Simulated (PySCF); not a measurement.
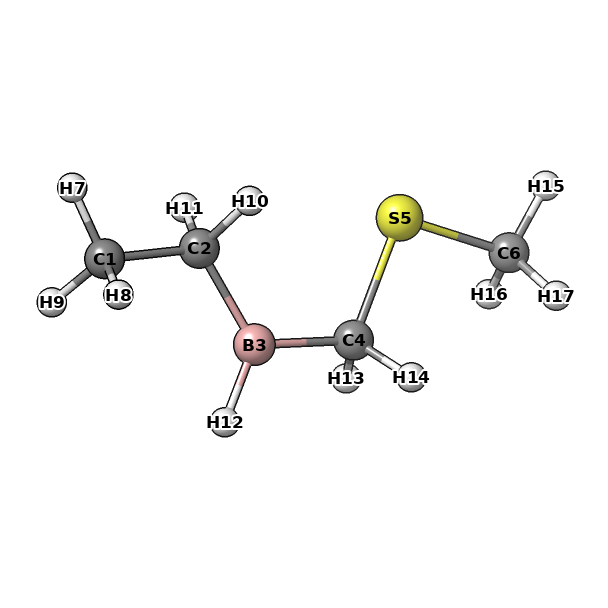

The computed structure is the end point of a GFN2-xTB optimisation. No frequency run is at hand to confirm it as a minimum. Properties computed with B3LYP/pcJ-1 indirect spin-spin coupling, non-relativistic, gas phase (PySCF 2.14.0). Isotopes: 11B, 13C, 1H, 33S.

Give the spin–spin coupling constants of these pairs, with the number of bonds between them: B3/H12, B3/H11, B3/H8, B3/H7.

| pair | bonds apart | J (Hz) |
| --- | --- | --- |
| B3, H12 | 1 | 132.5 |
| B3, H11 | 2 | −3.7 |
| B3, H8 | 3 | 2.5 |
| B3, H7 | 3 | 11.5 |

The geometry is semi-empirical. Around B such bond lengths and angles can be off by a tenth of an ångström or more and by several degrees, and values that hang on the shape move with them.

Cost: the B3LYP/pcJ-1 indirect spin-spin coupling run behind this (17 atoms in its input) took 2 min of wall time on one thread of Arm Neoverse N1, with a peak memory of 1.1 GiB. The host was shared with other jobs, which can slow a run.
